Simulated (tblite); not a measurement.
Geometry relaxation of CH₁₁AsS₂Si₃ (part 1 of 2)

The run: geometry relaxation of CH₁₁AsS₂Si₃, SMILES C[Si@H]([AsH2])S[SiH2]S[SiH3]. Method and program: GFN2-xTB geometry optimisation, gas phase (tblite 0.8.0).

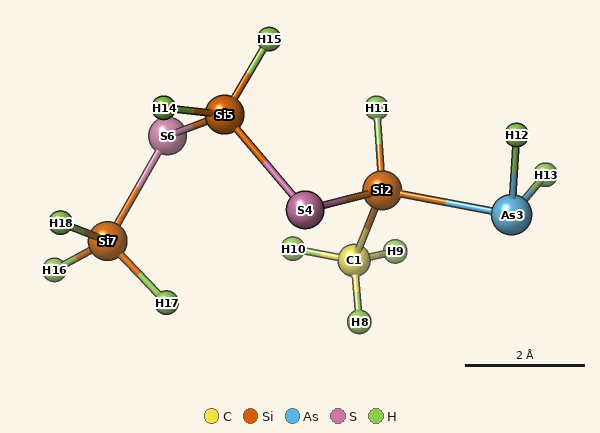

Fig. 1: The structure as given in the input (ball-and-stick view, seen at a tilt; atoms are numbered from 1 in the order of the input). Bond lengths as drawn: As–H 1.56 to 1.57 Å, As–Si 2.30 Å, C–H 1.10 to 1.11 Å, C–Si 1.88 Å, H–Si 1.46 to 1.48 Å and S–Si 2.14 to 2.16 Å.

The input
```
{"job": {"xc": "GFN2-xTB", "basis": "xTB", "kind": "relax"}, "charge": 0, "multiplicity": 1}
C     -1.149900    -1.688000    -0.241100
Si    -1.500700     0.153000    -0.343700
As    -3.456700     0.483600    -1.506100
S      0.113800     1.128200    -1.385200
Si     1.144900     1.705100     0.428100
S      1.778100    -0.002800     1.560600
Si     3.102700    -0.702100     0.016200
H     -1.042000    -2.087100    -1.262000
H     -2.000500    -2.192600     0.269500
H     -0.229800    -1.868300     0.334000
H     -1.667400     0.688500     1.021500
H     -3.554000     1.973000    -1.037800
H     -4.335000    -0.019500    -0.299500
H      2.324800     2.513800     0.056900
H      0.249500     2.542200     1.247800
H      3.837800    -1.876400     0.523700
H      2.319800    -1.091700    -1.158700
H      4.055900     0.347500    -0.341400
```

The first line tells a small driver script what to run in tblite; the rest is the geometry in Å.

Machine: 1 CPU thread, shared host.

Launched with:
```bash
OMP_NUM_THREADS=1 python <driver script> task.json out
```

The program's output
```
step      E/eV     max force
  0    -595.79686    0.930
  1    -595.88099    0.707
  2    -595.96339    0.467
  3    -595.98290    0.397
  4    -596.01644    0.386
  5    -596.02737    0.312
  6    -596.04105    0.182
  7    -596.04700    0.217
  8    -596.05413    0.258
  9    -596.06080    0.209
 10    -596.06798    0.246
 11    -596.07406    0.209
 12    -596.07986    0.200
 13    -596.08511    0.214
 14    -596.09003    0.188
 15    -596.09471    0.203
 16    -596.09869    0.132
 17    -596.10198    0.129
 18    -596.10488    0.108
 19    -596.10737    0.153
 20    -596.10977    0.147
 21    -596.11257    0.154
 22    -596.11574    0.163
 23    -596.11849    0.141
 24    -596.12021    0.108
 25    -596.12135    0.100
 26    -596.12269    0.079
 27    -596.12457    0.121
 28    -596.12657    0.127
 29    -596.12796    0.106
 30    -596.12866    0.059
 31    -596.12918    0.053
 32    -596.12994    0.068
 33    -596.13089    0.105
 34    -596.13171    0.094
 35    -596.13216    0.046
 36    -596.13236    0.032
 37    -596.13236    0.032
 38    -596.13245    0.032
 39    -596.13283    0.046
 40    -596.13300    0.049
 41    -596.13337    0.043
 42    -596.13356    0.045
 43    -596.13375    0.040
 44    -596.13397    0.059
 45    -596.13429    0.063
 46    -596.13460    0.040
 47    -596.13487    0.041
 48    -596.13513    0.044
 49    -596.13544    0.054
 50    -596.13579    0.052
 51    -596.13609    0.040
 52    -596.13633    0.042
 53    -596.13653    0.037
 54    -596.13676    0.042
 55    -596.13701    0.045
 56    -596.13731    0.040
 57    -596.13765    0.045
 58    -596.13800    0.040
 59    -596.13831    0.039
 60    -596.13855    0.036
 61    -596.13879    0.039
 62    -596.13913    0.046
 63    -596.13962    0.061
 64    -596.14020    0.076
 65    -596.14071    0.058
 66    -596.14108    0.051
 67    -596.14135    0.050
 68    -596.14167    0.066
 69    -596.14214    0.086
 70    -596.14274    0.079
 71    -596.14340    0.070
 72    -596.14404    0.063
 73    -596.14460    0.078
 74    -596.14509    0.081
 75    -596.14553    0.056
 76    -596.14587    0.047
 77    -596.14614    0.051
 78    -596.14636    0.049
 79    -596.14653    0.035
 80    -596.14664    0.025
 81    -596.14672    0.027
 82    -596.14681    0.030
 83    -596.14694    0.038
 84    -596.14710    0.044
 85    -596.14726    0.028
 86    -596.14738    0.025
 87    -596.14747    0.024
 88    -596.14760    0.030
 89    -596.14779    0.034
 90    -596.14804    0.038
 91    -596.14830    0.043
 92    -596.14855    0.042
 93    -596.14879    0.039
 94    -596.14903    0.051
 95    -596.14924    0.046
 96    -596.14941    0.022
 97    -596.14950    0.027
 98    -596.14959    0.024
 99    -596.14968    0.032
100    -596.14980    0.032
101    -596.14994    0.036
102    -596.15010    0.037
103    -596.15025    0.033
104    -596.15037    0.028
105    -596.15048    0.028
106    -596.15059    0.028
107    -596.15074    0.041
108    -596.15092    0.043
109    -596.15113    0.032
110    -596.15130    0.029
111    -596.15139    0.017
112    -596.15144    0.018
113    -596.15150    0.019
114    -596.15158    0.033
115    -596.15170    0.041
116    -596.15183    0.030
117    -596.15195    0.021
118    -596.15203    0.019
119    -596.15210    0.021
120    -596.15217    0.022
121    -596.15225    0.024
122    -596.15235    0.030
123    -596.15248    0.034
124    -596.15263    0.028
125    -596.15280    0.028
126    -596.15295    0.028
127    -596.15311    0.051
128    -596.15326    0.056
129    -596.15339    0.038
130    -596.15346    0.020
131    -596.15353    0.022
132    -596.15361    0.030
133    -596.15370    0.038
134    -596.15378    0.029
135    -596.15383    0.015
136    -596.15386    0.018
137    -596.15391    0.024
138    -596.15398    0.024
139    -596.15405    0.020
140    -596.15409    0.013
141    -596.15411    0.014
142    -596.15413    0.014
143    -596.15415    0.012
144    -596.15417    0.009
145    -596.15419    0.009
146    -596.15421    0.013
147    -596.15423    0.016
148    -596.15427    0.022
149    -596.15432    0.022
150    -596.15436    0.015
151    -596.15441    0.025
152    -596.15447    0.036
153    -596.15458    0.042
154    -596.15475    0.039
155    -596.15491    0.033
156    -596.15503    0.025
157    -596.15510    0.018
158    -596.15516    0.020
159    -596.15525    0.024
160    -596.15536    0.028
161    -596.15545    0.023
162    -596.15550    0.018
163    -596.15554    0.017
164    -596.15557    0.021
165    -596.15562    0.023
166    -596.15566    0.016
167    -596.15569    0.013
168    -596.15570    0.009
169    -596.15572    0.012
170    -596.15574    0.013
171    -596.15576    0.015
172    -596.15579    0.013
173    -596.15580    0.009
174    -596.15582    0.010
175    -596.15584    0.012
176    -596.15586    0.009
177    -596.15588    0.009
178    -596.15590    0.011
179    -596.15592    0.020
180    -596.15596    0.024
181    -596.15600    0.019
182    -596.15604    0.012
183    -596.15607    0.013
184    -596.15611    0.020
185    -596.15617    0.026
186    -596.15623    0.026
187    -596.15630    0.023
188    -596.15637    0.017
189    -596.15644    0.024
190    -596.15653    0.029
191    -596.15663    0.025
192    -596.15672    0.026
193    -596.15678    0.021
194    -596.15683    0.016
195    -596.15687    0.020
196    -596.15693    0.021
197    -596.15698    0.021
198    -596.15703    0.019
199    -596.15706    0.015
200    -596.15709    0.012
201    -596.15711    0.013
202    -596.15714    0.014
203    -596.15717    0.016
204    -596.15719    0.015
205    -596.15722    0.013
206    -596.15724    0.015
207    -596.15726    0.011
208    -596.15728    0.011
209    -596.15730    0.010
210    -596.15732    0.010
211    -596.15734    0.014
212    -596.15737    0.015
213    -596.15741    0.013
214    -596.15744    0.012
215    -596.15747    0.017
216    -596.15752    0.021
217    -596.15757    0.020
218    -596.15762    0.019
219    -596.15766    0.014
220    -596.15769    0.016
221    -596.15775    0.023
222    -596.15783    0.028
223    -596.15792    0.024
224    -596.15798    0.018
225    -596.15802    0.012
226    -596.15805    0.014
227    -596.15808    0.013
228    -596.15810    0.010
229    -596.15812    0.011
230    -596.15814    0.011
231    -596.15816    0.012
232    -596.15818    0.010
233    -596.15819    0.009
234    -596.15820    0.008
235    -596.15821    0.007
236    -596.15822    0.008
237    -596.15823    0.007
238    -596.15825    0.008
239    -596.15826    0.008
240    -596.15827    0.010
241    -596.15829    0.009
242    -596.15831    0.008
243    -596.15832    0.008
244    -596.15832    0.007
245    -596.15833    0.006
246    -596.15834    0.007
247    -596.15836    0.011
248    -596.15838    0.012
249    -596.15840    0.012
250    -596.15842    0.012
251    -596.15844    0.011
252    -596.15846    0.010
253    -596.15848    0.011
254    -596.15850    0.010
255    -596.15851    0.007
256    -596.15852    0.008
257    -596.15853    0.009
258    -596.15854    0.009
259    -596.15855    0.007
260    -596.15856    0.004
261    -596.15856    0.005
262    -596.15856    0.006
263    -596.15857    0.006
264    -596.15858    0.007
265    -596.15859    0.010
266    -596.15860    0.011
267    -596.15861    0.010
268    -596.15862    0.012
269    -596.15864    0.011
270    -596.15866    0.008
271    -596.15867    0.011
272    -596.15869    0.017
273    -596.15871    0.019
274    -596.15874    0.015
275    -596.15876    0.013
276    -596.15878    0.015
277    -596.15881    0.018
278    -596.15884    0.020
279    -596.15886    0.013
280    -596.15888    0.010
281    -596.15889    0.007
282    -596.15889    0.008
283    -596.15890    0.007
284    -596.15891    0.007
285    -596.15891    0.006
286    -596.15892    0.007
287    -596.15893    0.006
288    -596.15893    0.005
289    -596.15894    0.005
290    -596.15894    0.005
291    -596.15894    0.005
292    -596.15894    0.005
293    -596.15895    0.006
294    -596.15895    0.003
```

Trajectory as extended XYZ (Å, eV, eV/Å), 12 frames, from step=0 to step=294
```
18
Properties=species:S:1:pos:R:3:forces:R:3 step=0 energy=-595.79686
C    -1.1499   -1.6880   -0.2411   -0.0420  -0.5530   0.2470
Si   -1.5007    0.1530   -0.3437   -0.6640   0.1620   0.3610
As   -3.4567    0.4836   -1.5061   -0.7670   0.4880   0.1940
S     0.1138    1.1282   -1.3852    0.4670   0.3660   0.5440
Si    1.1449    1.7051    0.4281   -0.0070   0.8060  -0.2070
S     1.7781   -0.0028    1.5606    0.0640   0.0760  -0.1830
Si    3.1027   -0.7021    0.0162    0.5080  -0.6170  -0.2390
H    -1.0420   -2.0871   -1.2620    0.0100  -0.0730   0.5130
H    -2.0005   -2.1926    0.2695    0.6810   0.2180  -0.4300
H    -0.2298   -1.8683    0.3340   -0.3870  -0.1850  -0.2940
H    -1.6674    0.6885    1.0215    0.2600   0.0210  -0.0360
H    -3.5540    1.9730   -1.0378   -0.0540  -0.7500  -0.1140
H    -4.3350   -0.0195   -0.2995    0.5120   0.3670  -0.5000
H     2.3248    2.5138    0.0569   -0.3780  -0.3440  -0.0250
H     0.2495    2.5422    1.2478    0.2370  -0.4090  -0.1520
H     3.8378   -1.8764    0.5237   -0.3320   0.3460   0.0570
H     2.3198   -1.0917   -1.1587    0.0070   0.0630   0.1670
H     4.0559    0.3475   -0.3414   -0.1130   0.0200   0.0960
18
Properties=species:S:1:pos:R:3:forces:R:3 step=26 energy=-596.12269
C    -1.1473   -1.7028   -0.2431   -0.0080   0.0290  -0.0010
Si   -1.6354    0.1356   -0.2873   -0.0370   0.0160   0.0100
As   -3.5361    0.5084   -1.5929   -0.0060   0.0050   0.0730
S    -0.0410    1.3145   -1.2137    0.0170   0.0510  -0.0320
Si    1.1739    1.8456    0.4431    0.0190  -0.0520   0.0000
S     1.9093    0.0993    1.4510    0.0530  -0.0190  -0.0070
Si    3.1979   -0.7824   -0.0242   -0.0530   0.0360   0.0320
H    -0.9897   -2.1049   -1.2420   -0.0180   0.0140   0.0030
H    -1.9508   -2.2646    0.2264    0.0250  -0.0720  -0.0220
H    -0.2397   -1.8692    0.3309   -0.0080   0.0170   0.0070
H    -1.6600    0.6266    1.0968   -0.0560   0.0200   0.0440
H    -3.6789    1.9104   -1.0797    0.0030  -0.0330  -0.0260
H    -4.4160    0.0325   -0.4649    0.0280  -0.0110  -0.0420
H     2.2540    2.6105   -0.1386    0.0560   0.0180  -0.0190
H     0.4320    2.5132    1.4909   -0.0620   0.0480  -0.0010
H     3.7416   -1.9107    0.7040    0.0400  -0.0490   0.0030
H     2.3915   -1.1730   -1.1697   -0.0330  -0.0250  -0.0320
H     4.1857    0.2170   -0.4041    0.0400   0.0070   0.0080
18
Properties=species:S:1:pos:R:3:forces:R:3 step=53 energy=-596.13653
C    -1.1275   -1.6566   -0.2351   -0.0080  -0.0100   0.0040
Si   -1.6760    0.1656   -0.2403    0.0080   0.0110  -0.0070
As   -3.5468    0.4675   -1.6029    0.0000  -0.0100   0.0040
S    -0.0739    1.3433   -1.1673   -0.0050   0.0250  -0.0140
Si    1.2036    1.8400    0.4524    0.0000  -0.0100   0.0030
S     1.9560    0.1027    1.4699    0.0030   0.0070  -0.0320
Si    3.1983   -0.8057   -0.0267   -0.0140  -0.0010   0.0130
H    -0.9362   -2.0036   -1.2490    0.0210   0.0100  -0.0010
H    -1.9062   -2.2866    0.1865   -0.0140  -0.0050   0.0150
H    -0.2230   -1.8076    0.3482    0.0010   0.0130   0.0000
H    -1.7435    0.6657    1.1406   -0.0160  -0.0040   0.0080
H    -3.7592    1.8709   -1.1250   -0.0010  -0.0230   0.0080
H    -4.4476   -0.0312   -0.5042    0.0170   0.0060  -0.0110
H     2.2884    2.5744   -0.1660    0.0030   0.0010   0.0100
H     0.4736    2.5323    1.4946   -0.0030   0.0230   0.0070
H     3.7305   -1.9522    0.6839    0.0130  -0.0350   0.0010
H     2.3625   -1.1715   -1.1609   -0.0150  -0.0100  -0.0130
H     4.2180    0.1589   -0.4158    0.0100   0.0110   0.0040
```

Run time: the GFN2-xTB geometry optimisation behind this (18 atoms in its input) took 3.3 s on one thread of Arm Neoverse V2. The machine was shared with other jobs, which can slow a run.
